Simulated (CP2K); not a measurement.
# CH3BI (SMILES C[B]I): IPEA1-xTB

Aim: the energy difference between two shapes of CH3BI at IPEA1-xTB, from 2 runs. 

The results are computed with CP2K 2026.2.

3 further runs of the same task are left out: 3 set aside as unsound or not needed.

### Step 1. The molecule

CH3BI: 6 atoms, total charge 0, spin state doublet. As SMILES, `C[B]I`. The shape is that of a PBE0-D4/def2-TZVP optimisation.

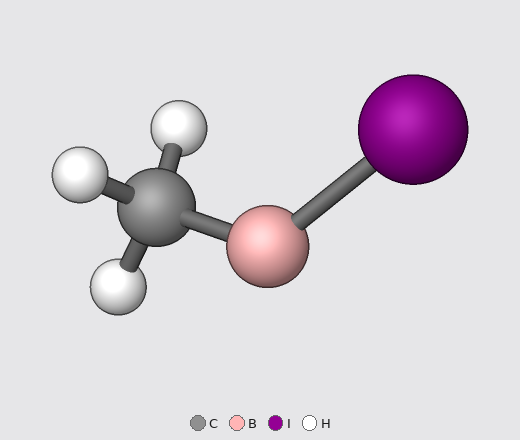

The structure, seen from a chosen angle (carbon grey, boron pink, iodine purple, hydrogen white).

### Step 2. Energy and gradient at IPEA1-xTB

Contents of run.inp:

```
&force_eval
 method QS
 &dft
  multiplicity 2
  spin_polarized T
  &qs
   method XTB
   eps_default 1.0E-10
   &xtb
    gfn_type TBLITE
    &tblite
     method IPEA1
    &end tblite
    check_atomic_charges F
   &end xtb
  &end qs
  ! isolated system
  &poisson
   periodic NONE
   poisson_solver ANALYTIC
  &end poisson
  ! SCF settings
  &scf
   scf_guess ATOMIC
   eps_scf 1.0E-06
   max_scf 150
   added_mos 8
   &diagonalization
    algorithm STANDARD
   &end diagonalization
   &mixing
    method DIRECT_P_MIXING
    alpha 0.4
   &end mixing
  &end scf
  &print
   &moments
    periodic F
    reference COM
    max_moment 1
   &end moments
   &mo ON
    energies T
    occupation_numbers T
    ndigits 6
    &each
     qs_scf 0
    &end each
    add_last NUMERIC
   &end mo
   &hirshfeld OFF
   &end hirshfeld
  &end print
 &end dft
 &subsys
  &cell
   abc 18.8 18.5 18.6
   periodic NONE
  &end cell
  &coord
   C      8.661350     9.803350     8.913650
   B      9.130150     8.415850     9.392350
   I     10.794650     7.975750    10.596850
   H      8.005350    10.195350     9.704450
   H      9.473950    10.524250     8.783550
   H      8.059850     9.754250     8.003150
  &end coord
 &end subsys
 ! extra output
 &print
  &forces ON
  &end forces
 &end print
&end force_eval

&global
 project run
 run_type ENERGY_FORCE
 print_level MEDIUM
&end global
```

On the command line:

```console
OMP_NUM_THREADS=1 cp2k.psmp run.inp > run.out
```

Standard output, cut to the lines that bear on the results:

```text
CP2K| version string:                                       CP2K version 2026.2
[...]
 GLOBAL| Method name                                                        CP2K
[...]
 GLOBAL| Run type                                                   ENERGY_FORCE
[...]
                             - Atoms:                                          6
[...]
                             - Spherical basis functions:                     25
[...]
 Number of electrons:                                                          9
[...]
  *** SCF run converged in    15 steps ***
[...]
  Fermi energy:                                                -0.32539134143637
[...]
 TB_DIPOLE| Moment [Debye]          0.23163857       0.16819763       0.25637111
 TB_DIPOLE| Derivative [a.u.]       0.00000000       0.00000000       0.00000000
[...]
 ENERGY| Total FORCE_EVAL ( QS ) energy [hartree]             -9.527955750236945
 FORCES| Atomic forces [hartree/bohr]
 FORCES|   Atom     x               y               z               |f|
 FORCES|      1 -4.65719712E-03  1.02094959E-03 -7.85953360E-04   4.83213677E-03
 FORCES|      2  2.48082215E-03 -1.63172989E-02  2.95379505E-03   1.67670400E-02
 FORCES|      3  4.12472961E-03 -6.43525313E-04  3.28410504E-03   5.31157840E-03
 FORCES|      4 -2.50056779E-03  3.99896523E-03  5.98152270E-04   4.75419271E-03
 FORCES|      5  1.44218594E-03  5.62252184E-03 -3.43816494E-03   6.74637905E-03
 FORCES|      6 -8.89972794E-04  6.31838761E-03 -2.61193406E-03   6.89465540E-03
 FORCES| Sum     2.22261445E-17 -6.85215773E-17  1.83013327E-16
 FORCES| Total atomic force                                       1.96680161E-16
[...]
```

Run time: 0.3 s. Hardware: 1 thread of Arm Neoverse V1, shared host.

### Step 3. The distorted shape, same level

Contents of gas.inp:

```
&GLOBAL
  PROJECT gas
  RUN_TYPE ENERGY_FORCE
  PRINT_LEVEL MEDIUM
&END GLOBAL

&FORCE_EVAL
  METHOD QS
  &DFT
    MULTIPLICITY 2
    UNRESTRICTED_KOHN_SHAM T
    ! Quickstep
    &QS
      METHOD XTB
      EPS_DEFAULT 1.0E-10
      &XTB
        GFN_TYPE TBLITE
        &TBLITE
          METHOD IPEA1
        &END TBLITE
        CHECK_ATOMIC_CHARGES F
      &END XTB
    &END QS
    &POISSON
      PERIODIC NONE
      POISSON_SOLVER ANALYTIC
    &END POISSON
    ! self-consistent field
    &SCF
      SCF_GUESS ATOMIC
      EPS_SCF 1.0E-06
      MAX_SCF 150
      ADDED_MOS 8
      &DIAGONALIZATION
        ALGORITHM STANDARD
      &END DIAGONALIZATION
      &MIXING
        METHOD DIRECT_P_MIXING
        ALPHA 0.4
      &END MIXING
    &END SCF
    &PRINT
      &MOMENTS
        PERIODIC F
        REFERENCE COM
        MAX_MOMENT 1
      &END MOMENTS
      &MO ON
        ENERGIES T
        OCCUPATION_NUMBERS T
        NDIGITS 6
        &EACH
          QS_SCF 0
        &END EACH
        ADD_LAST NUMERIC
      &END MO
      &HIRSHFELD OFF
      &END HIRSHFELD
    &END PRINT
  &END DFT
  &SUBSYS
    ! vacuum box
    &CELL
      ABC 18.8 18.5 18.6
      PERIODIC NONE
    &END CELL
    &COORD
      C      8.648642     9.804365     8.885369
      B      9.133844     8.399563     9.388708
      I     10.777954     7.978515    10.612704
      H      8.022046    10.189299     9.670445
      H      9.518219    10.521485     8.744241
      H      8.065925     9.755058     7.987296
    &END COORD
  &END SUBSYS
  &PRINT
    &FORCES ON
    &END FORCES
  &END PRINT
&END FORCE_EVAL
```

On the command line:

```console
OMP_NUM_THREADS=1 cp2k.psmp -i gas.inp -o gas.out
```

Standard output, cut to the lines that bear on the results:

```text
CP2K| version string:                                       CP2K version 2026.2
[...]
 GLOBAL| Method name                                                        CP2K
[...]
 GLOBAL| Run type                                                   ENERGY_FORCE
[...]
                             - Atoms:                                          6
[...]
                             - Spherical basis functions:                     25
[...]
 Number of electrons:                                                          9
[...]
  *** SCF run converged in    15 steps ***
[...]
  Fermi energy:                                                -0.32602210367788
[...]
 TB_DIPOLE| Moment [Debye]          0.28757905       0.09255298       0.29971256
 TB_DIPOLE| Derivative [a.u.]       0.00000000       0.00000000       0.00000000
[...]
 ENERGY| Total FORCE_EVAL ( QS ) energy [hartree]             -9.526328276119287
 FORCES| Atomic forces [hartree/bohr]
 FORCES|   Atom     x               y               z               |f|
 FORCES|      1  4.35619209E-02 -3.83434516E-03  2.37529248E-03   4.37948075E-02
 FORCES|      2 -5.57665358E-03 -1.45770884E-03 -5.57196781E-03   8.01690748E-03
 FORCES|      3  6.65747746E-03 -9.91399052E-04  5.27962048E-03   8.55448833E-03
 FORCES|      4 -1.28253352E-02  1.31006453E-02  1.34082145E-02   2.27133518E-02
 FORCES|      5 -2.24057410E-02 -1.22615069E-02  7.39842404E-04   2.55520869E-02
 FORCES|      6 -9.41166857E-03  5.44431465E-03 -1.62310020E-02   1.95362610E-02
 FORCES| Sum    -2.23779328E-16  4.77048956E-17  3.46944695E-17
 FORCES| Total atomic force                                       2.31423100E-16
[...]
```

It took 0.3 s on 1 thread of Arm Neoverse V1, shared host.

### Step 4. What came out

At IPEA1-xTB:

```
                                                  quantity        value
                                 first shape: total energy  -9.52796 Eh
    first shape: dipole moment (from atomic charges alone)       0.38 D
           first shape: HOMO energy (highest over α and β)     -9.07 eV
            first shape: LUMO energy (lowest over α and β)     -8.63 eV
                     first shape: largest force on an atom   0.862 eV/Å
                             distorted shape: total energy  -9.52633 Eh
distorted shape: dipole moment (from atomic charges alone)       0.43 D
       distorted shape: HOMO energy (highest over α and β)     -9.09 eV
        distorted shape: LUMO energy (lowest over α and β)     -8.65 eV
                 distorted shape: largest force on an atom   2.252 eV/Å
                    energy change with the atoms displaced     0.044 eV
```

**Reading.** With the atoms displaced the energy rises by 0.04 eV (4.3 kJ/mol). The first shape isn't relaxed at this level, so the change isn't measured from a minimum. The largest force (first shape) is 0.86 eV/Å: the shape isn't a stationary point for this species at this level. The dipole (first shape) comes from point charges on the atoms alone, without atomic dipoles, so it is partial. The dipole (distorted shape) comes from point charges on the atoms alone, without atomic dipoles, so it is partial.
